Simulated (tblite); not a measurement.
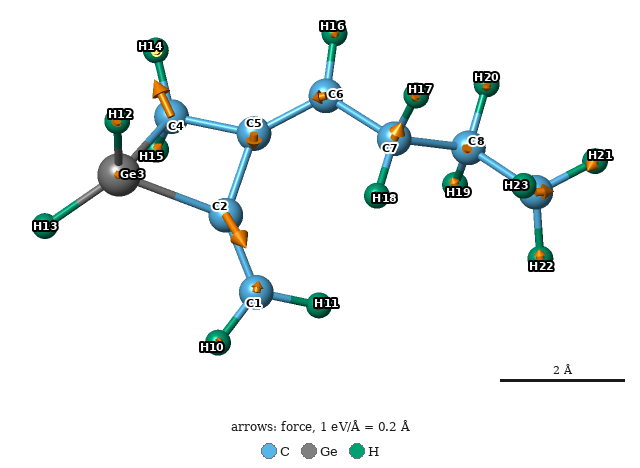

Starting geometry of C₈H₁₄Ge with the computed forces as orange arrows. The picture is a ball-and-stick view, seen at a tilt.

Method: GFN2-xTB geometry optimisation, gas phase in tblite 0.8.0. 

Is this structure relaxed? If not, where do the atoms go?

Answer. It isn't relaxed: the largest force vector, on a C atom, is 3.93 eV/Å. The final displacements have little in common with the starting forces (cosine between the two patterns 0.17). After 174 geometry steps the energy has fallen by 114.7 kJ/mol. The largest moves after the best rigid fit, 1.15 Å, are those of H atoms. Largest moves by element: H 1.15 Å, Ge 0.51 Å, C 0.37 Å. Near-neighbour distances that change, for instance: C–Ge 1.920 → 1.971 Å, C–H 1.127 → 1.088 Å, C–C 1.481 → 1.518 Å, C–Ge 1.960 → 1.996 Å. Bond angles that change, for instance: C–C–C 89.7° → 103.8°, C–C–C 139.2° → 125.2°, H–Ge–H 119.5° → 107.3°. Among other motions, torsion angles change about C–C by about 40°.

Timing: the GFN2-xTB geometry optimisation behind this (23 atoms in its input) needed 1.4 s (wall time) on one thread of Arm Neoverse V2, with a peak memory of 0.18 GiB. The host was shared, so the time is rough.
